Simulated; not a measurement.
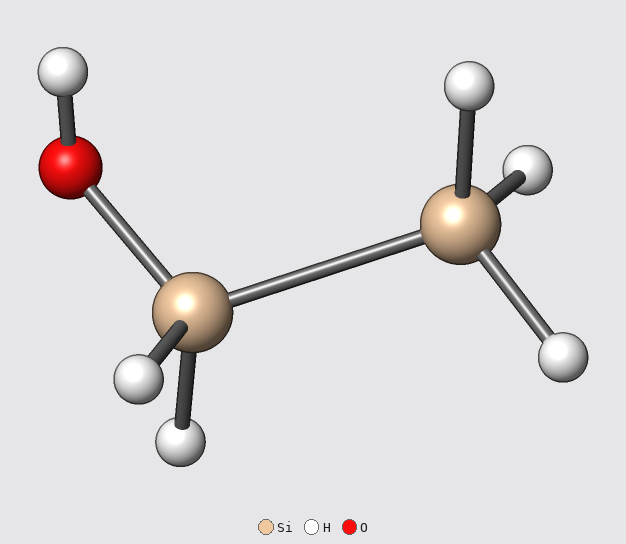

Harmonic vibrations computed with RKS PBE0-D4/def2-TZVP at a stationary point of the same level.

> Is this a minimum or a saddle point?

A minimum: no imaginary frequency, and the lowest mode lies at 101 cm⁻¹.

> List the wavenumbers.

21 modes: 101, 155, 210, 349, 409, 507, 600, 726, 828, 834, 898, 909, 934, 938, 952, 2183, 2205, 2215, 2224, 2237, 3925 cm⁻¹.

Time and hardware: the PBE0-D4/def2-TZVP vibrational analysis behind this (9 atoms in its input) took 39 s of wall time on 4 threads of Arm Neoverse V2. The host was shared, so the time is rough. The program was a development build.
